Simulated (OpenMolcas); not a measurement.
**Run report: CH5Ge (charge +1), single-point calculation (part 1 of 2)**

- system: CH5Ge, charge +1
- method: CCSD(T)/def2-TZVP, RHF (OpenMolcas 26.06)

The geometry is that of the parent species in another charge or spin state. The geometry comes from this level: PBE0-D4/def2-TZVP.

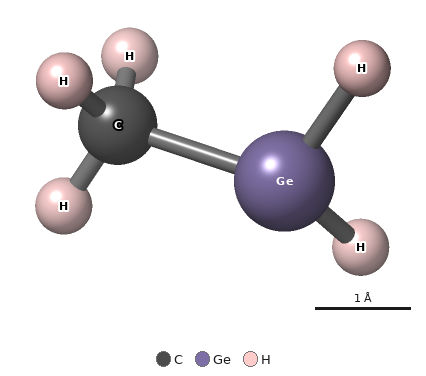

The structure (ball-and-stick view, seen at a tilt). Sticks mark near contacts. Bond lengths as drawn: C–Ge 1.96 Å, C–H 1.09 Å and Ge–H 1.55 Å.

**Key numbers**

| quantity | value |
| --- | --- |
| outcome | converged |
| total energy | −2116.281659 hartree |
| SCF energy | −2115.840501 hartree |
| MP2 energy | −2116.239757 hartree |
| CCSD energy | −2116.267154 hartree |
| correlation energy | −0.441158 hartree |
| (T) correction | −0.014505 hartree |
| basis functions | 109 |
| HOMO of the SCF reference | −18.27 eV |
| LUMO of the SCF reference | −6.92 eV |
| hardware | 1 thread of Arm Neoverse V1, 24 GiB of memory available, shared host |
| wall time | 6.5 min |
| peak memory | 0.19 GiB |

**Input**
```
* CH5Ge CCSD(T)

&GATEWAY
 BasLib
 $CurrDir
 Coord
 coord.xyz
 Basis
 def2-TZVP
 Group
 NoSym

&SEWARD
 High

&SCF
 Charge
 1
 Thresholds
 1e-10 1e-07 1e-07 1e-05
 PrOrbitals
 1 1

&CHCC
 Frozen
 10
 Threshold
 1e-08
 MaxIterations
 80

&CHT3
 Frozen
 10
```

**File coord.xyz**
```
7

C     -0.247600    -0.809300    -0.206400
Ge     0.396000     0.824800     0.663000
H     -1.153200    -1.166400     0.283800
H      0.513100    -1.588100    -0.157000
H     -0.473200    -0.603400    -1.255600
H     -0.673100     1.940800     0.621200
H      1.699200     1.333700     0.005300
```

Launched with:
```bash
export MOLCAS_MEM=1860
pymolcas test.inp > test.log
```

**What the program printed**
```
--- Start Module: gateway ---

                                              &GATEWAY

                       available to each process: 1.9 GB of memory, 1 thread

 Basis Set     1 Label: C.DEF2-TZVP
 Basis set is read from library:.
 basistype.tbl is not found

 Basis Set     2 Label: GE.DEF2-TZVP
 Basis set is read from library:.
 basistype.tbl is not found

 Basis Set     3 Label: H.DEF2-TZVP
 Basis set is read from library:.
 basistype.tbl is not found

++    Symmetry information:
      ---------------------

                    Character Table for C1

                             E
                    a        1  x, y, xy, Rz, z, xz, Ry, yz, Rx, I
--

++    Basis set information:
      ----------------------

      Basis set label: C.DEF2-TZVP.........

      Electronic valence basis set:
      ------------------
      Associated Effective Charge   6.000000 au
      Associated Actual Charge      6.000000 au
      Nuclear Model: Point charge

      Shell  nPrim  nBasis  Cartesian Spherical Contaminant
         s      11       5        X
         p       6       3        X
         d       2       2                 X
         f       1       1                 X

      Basis set label: GE.DEF2-TZVP.........

      Electronic valence basis set:
      ------------------
      Associated Effective Charge  32.000000 au
      Associated Actual Charge     32.000000 au
      Nuclear Model: Point charge

      Shell  nPrim  nBasis  Cartesian Spherical Contaminant
         s      17       6        X
         p      12       5        X
         d       8       4                 X
         f       1       1                 X

      Basis set label: H.DEF2-TZVP.........

      Electronic valence basis set:
      ------------------
      Associated Effective Charge   1.000000 au
      Associated Actual Charge      1.000000 au
      Nuclear Model: Point charge

      Shell  nPrim  nBasis  Cartesian Spherical Contaminant
         s       5       3        X
         p       1       1        X
--

++    Molecular structure info:
      -------------------------

                    ************************************************
                    **** Cartesian Coordinates / bohr, angstrom ****
                    ************************************************

     Center  Label                x              y              z                     x              y              z
        1      C1              -0.467896      -1.529355      -0.390039             -0.247600      -0.809300      -0.206400
        2      GE2              0.748332       1.558646       1.252888              0.396000       0.824800       0.663000
        3      H3              -2.179232      -2.204177       0.536304             -1.153200      -1.166400       0.283800
        4      H4               0.969618      -3.001074      -0.296687              0.513100      -1.588100      -0.157000
        5      H5              -0.894218      -1.140261      -2.372740             -0.473200      -0.603400      -1.255600
        6      H6              -1.271975       3.667580       1.173898             -0.673100       1.940800       0.621200
        7      H7               3.211023       2.520328       0.010016              1.699200       1.333700       0.005300

                    ***************************************
                    *    InterNuclear Distances / bohr    *
                    ***************************************

               1 C1            2 GE2           3 H3            4 H4            5 H5            6 H6
    1 C1       0.000000
    2 GE2      3.703265        0.000000
    3 H3       2.059652        4.821095        0.000000
    4 H4       2.059398        4.820913        3.353234        0.000000
    5 H5       2.065005        4.809080        3.353463        3.353582        0.000000
    6 H6       5.486400        2.921555        5.975548        7.187372        5.986374        0.000000
    7 H7       5.485838        2.921372        7.186986        5.966895        5.994200        4.771590

               7 H7
    7 H7       0.000000

                    *******************************************
                    *    InterNuclear Distances / angstrom    *
                    *******************************************

               1 C1            2 GE2           3 H3            4 H4            5 H5            6 H6
    1 C1       0.000000
    2 GE2      1.959684        0.000000
    3 H3       1.089921        2.551214        0.000000
    4 H4       1.089786        2.551117        1.774455        0.000000
    5 H5       1.092754        2.544856        1.774576        1.774639        0.000000
    6 H6       2.903278        1.546020        3.162124        3.803393        3.167853        0.000000
    7 H7       2.902981        1.545923        3.803189        3.157545        3.171994        2.525017

               7 H7
    7 H7       0.000000

                    **************************************
                    *    Valence Bond Angles / degree    *
                    **************************************
                          Atom centers                 Phi
                      3 H3       1 C1       4 H4       108.99
                      3 H3       1 C1       5 H5       108.79
                      4 H4       1 C1       5 H5       108.80
                      6 H6       2 GE2      7 H7       109.50
--

            Nuclear Potential Energy            106.65304436 au

--- Stop Module: gateway /rc=_RC_ALL_IS_WELL_ ---

--- Start Module: seward ---

                                              &SEWARD

                       available to each process: 1.9 GB of memory, 1 thread

               SEWARD will generate:
                  Multipole Moment integrals up to order  2
                  Kinetic Energy integrals
                  Nuclear Attraction integrals (point charge)
                  One-Electron Hamiltonian integrals
                  Velocity integrals
                  Orbital angular momentum around (  0.5446   1.0632   0.9562 )
                  Velocity quadrupole around (  0.5446   1.0632   0.9562 )
                  Cholesky decomposed two-electron repulsion integrals
                   - CD Threshold:   1.00E-08

                   Integrals are discarded if absolute value <: 1.00E-40
                   Integral cutoff threshold is set to       <: 1.00E-40

            Nuclear Potential Energy            106.65304436 au

      Basis set specifications :
      Symmetry species         a
      Basis functions          109

--- Stop Module: seward /rc=_RC_ALL_IS_WELL_ ---
--- Module seward spent 6 seconds ---

--- Start Module: scf ---

                                                &SCF

                       available to each process: 1.9 GB of memory, 1 thread

++    Input section:
      --------------

      Header of the integral files:

      Cartesian coordinates in angstrom:
      -----------------------------------------------------
      No.  Label        X            Y            Z
      -----------------------------------------------------
       1   C1        -0.24760000  -0.80930000  -0.20640000
       2   GE2        0.39600000   0.82480000   0.66300000
       3   H3        -1.15320000  -1.16640000   0.28380000
       4   H4         0.51310000  -1.58810000  -0.15700000
       5   H5        -0.47320000  -0.60340000  -1.25560000
       6   H6        -0.67310000   1.94080000   0.62120000
       7   H7         1.69920000   1.33370000   0.00530000
      -----------------------------------------------------
      Nuclear repulsion energy =  106.65304436
--

++    Orbital specifications:
      -----------------------

      Symmetry species               1
                                     a
      Frozen orbitals                0
      Aufbau                        21
      Start temperature = 0.500
      End temperature   = 0.010
      Temperature Factor= 0.460
      Deleted orbitals               0
      Total number of orbitals     109
      Number of basis functions    109
--

      Molecular charge                           1.000

++    Optimization specifications:
      ----------------------------

      SCF Algorithm: LK-Cholesky
      LK screening threshold:                     4.50E-02
      Local-Exchange (LK) algorithm.
       - the density matrix is decomposed
      The actual AO density is used
      Number of density matrices in core                 5
      Maximum number of NDDO SCF iterations            400
      Maximum number of HF SCF iterations              400
      Threshold for SCF energy change             1.00E-10
      Threshold for density matrix                1.00E-07
      Threshold for Fock matrix                   1.00E-07
      Threshold for linear dependence             1.00E-09
      Threshold at which DIIS is turned on        1.50E-01
      Maximum depth in the DIIS procedure                5
      Maximum depth in the BFGS Hessian update          30
      Threshold at which QNR/C2DIIS is turned on  7.50E-02
      Threshold for Norm(delta) (QNR/C2DIIS)      1.00E-05
      All orbitals punched on: SCFORB
--

      Input vectors read from INPORB
      Orbital file label: *Guess orbitals

++ Convergence information
                                   SCF        iterations: Energy and convergence statistics

Iter     Tot. SCF        One-elec.       Two-elec.     Energy      Max Dij or  Max Fij      DNorm      TNorm      AccCon     Time
         Energy          Energy          Energy        Change      Delta Norm                                                in Sec.

 The total and one-electron energies are shifted by a value of      2000. a.u.

   1  -109.990378426 -1116.003062266   899.359639479   0.00E+00    1.60E-01*   3.10E+00*    9.33E+00   3.22E+02   None         2.
   2  -111.980738633 -1169.487995225   950.854212232  -1.99E+00*   2.28E-01*   5.39E-01*    3.05E+01   3.29E+02   EDIIS        1.
   3  -113.199083775 -1125.117543376   905.265415240  -1.22E+00*   3.62E-01*   4.99E-01*    1.03E+01   3.24E+02   EDIIS        1.
   4  -115.214193743 -1157.854029130   935.986791027  -2.02E+00*   2.50E-01*   4.55E-01*    8.89E+00   3.28E+02   EDIIS        1.
   5  -115.658210488 -1144.601897316   922.290642468  -4.44E-01*   2.08E-01*   2.62E-01*    8.73E+00   3.26E+02   EDIIS        1.
   6  -115.790231775 -1153.596554824   931.153278688  -1.32E-01*   9.90E-02*   2.05E-01*    8.80E+00   3.27E+02   EDIIS        0.
   7  -115.825589281 -1147.656149008   925.177515367  -3.54E-02*   2.91E-02*   4.29E-02*    8.75E+00   3.26E+02   EDIIS        0.
   8  -115.837140734 -1151.612135061   929.121949967  -1.16E-02*   1.98E-02*   2.60E-02*    8.77E+00   3.27E+02   EDIIS        0.
   9  -115.839258573 -1149.176149700   926.683846766  -2.12E-03*   4.73E-03*   1.41E-02*    8.76E+00   3.26E+02   EDIIS        0.

       Fermi aufbau procedure completed!
      nOcc=   21
```
